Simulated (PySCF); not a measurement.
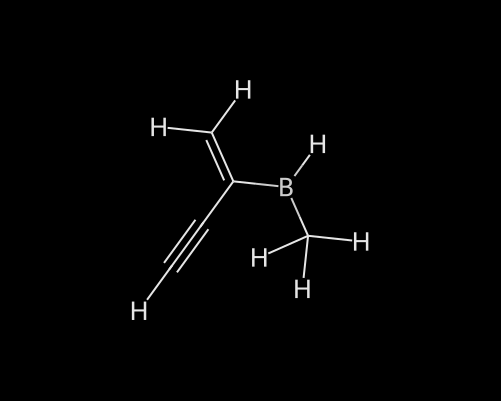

Computed geometry: PBE0-D3(BJ)/def2-SVP optimisation. No frequency run is at hand to confirm it as a minimum. Program: PySCF 2.14.0.

Compare HOMO energy (eV), dipole (D), HOMO–LUMO gap (eV) at these levels: CAM-B3LYP/def2-SVPD; LC-wPBE/def2-SVPD; LDA/def2-SVPD; PBE0/6-31+G*; PBE0/6-311+G(2d,p); PBE0/6-31G*; PBE0/aug-cc-pVDZ; PBE0/cc-pVDZ; PBE0/def2-SVP; PBE0/pcSseg-2; ωB97X-D/def2-SVPD.

| level | HOMO energy (eV) | dipole (D) | HOMO–LUMO gap (eV) |
| --- | --- | --- | --- |
| CAM-B3LYP/def2-SVPD | −8.54 | 0.37 | 7.66 |
| LC-wPBE/def2-SVPD | −9.88 | 0.37 | 10.12 |
| LDA/def2-SVPD | −6.51 | 0.26 | 3.30 |
| PBE0/6-31+G* | −7.23 | 0.35 | 5.27 |
| PBE0/6-311+G(2d,p) | −7.29 | 0.34 | 5.27 |
| PBE0/6-31G* | −6.97 | 0.36 | 5.30 |
| PBE0/aug-cc-pVDZ | −7.27 | 0.34 | 5.26 |
| PBE0/cc-pVDZ | −7.14 | 0.29 | 5.29 |
| PBE0/def2-SVP | −7.21 | 0.31 | 5.31 |
| PBE0/pcSseg-2 | −7.29 | 0.34 | 5.27 |
| ωB97X-D/def2-SVPD | −9.08 | 0.36 | 8.89 |

Cost: 11 timed runs behind this (inputs of 13 atoms) took 6.8 s to 1.7 min of wall time each (median 19 s), on one thread of Arm Neoverse V1. Among them: PBE0/6-31G* NMR shielding, 6.8 s; TDDFT LC-wPBE/def2-SVPD, 1.7 min. Each time covers all that its run computed. The hosts were shared with other jobs.
